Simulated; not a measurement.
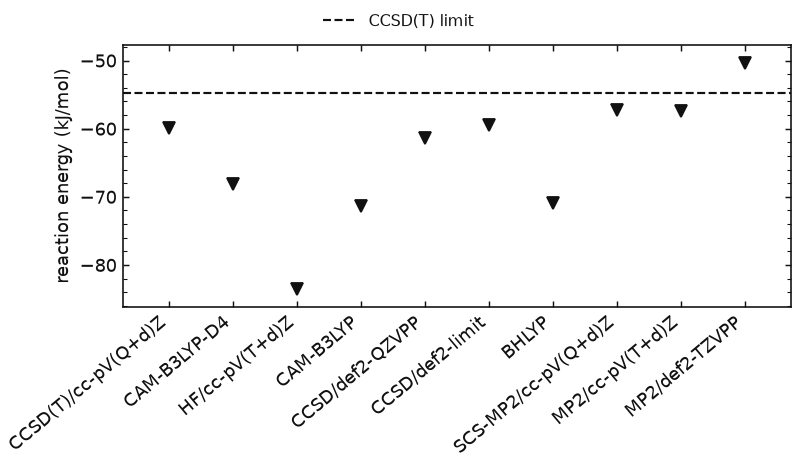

Electronic reaction energy of BCl₃ (ClB(Cl)Cl) + HF (F) → BCl₂F (FB(Cl)Cl) + HCl (Cl) (SMILES in brackets) at several levels (functionals in def2-TZVPP unless a basis is named), isolated molecules at PBE0-D4 triple-zeta geometries, minima by their frequencies, no zero-point or thermal terms. The line is frozen-core CCSD(T) at the basis limit (scheme: direct). No dispersion term is added to CAM-B3LYP and BHLYP. The distance of CCSD(T)/cc-pV(Q+d)Z, CCSD/def2-QZVPP, SCS-MP2/cc-pV(Q+d)Z, MP2/cc-pV(T+d)Z and MP2/def2-TZVPP to the limit includes basis error. The limit lies 4.6 kJ/mol from CCSD(T)/def2-TZVPP, so the line itself is uncertain by a part of that.

Q: What range do the values span, the line included?

A: From −83.6 kJ/mol (HF/cc-pV(T+d)Z) to −50.3 kJ/mol (MP2/def2-TZVPP).

Q: Give the values.

A:
```
              level  kJ/mol  less CCSD(T) limit
CCSD(T)/cc-pV(Q+d)Z   −59.8                −5.0
       CAM-B3LYP-D4   −68.1               −13.3
     HF/cc-pV(T+d)Z   −83.6               −28.8
          CAM-B3LYP   −71.3               −16.5
    CCSD/def2-QZVPP   −61.3                −6.5
    CCSD/def2-limit   −59.5                −4.7
              BHLYP   −71.0               −16.2
SCS-MP2/cc-pV(Q+d)Z   −57.3                −2.5
    MP2/cc-pV(T+d)Z   −57.4                −2.6
     MP2/def2-TZVPP   −50.3                 4.5
      CCSD(T) limit   −54.8                 0.0
```
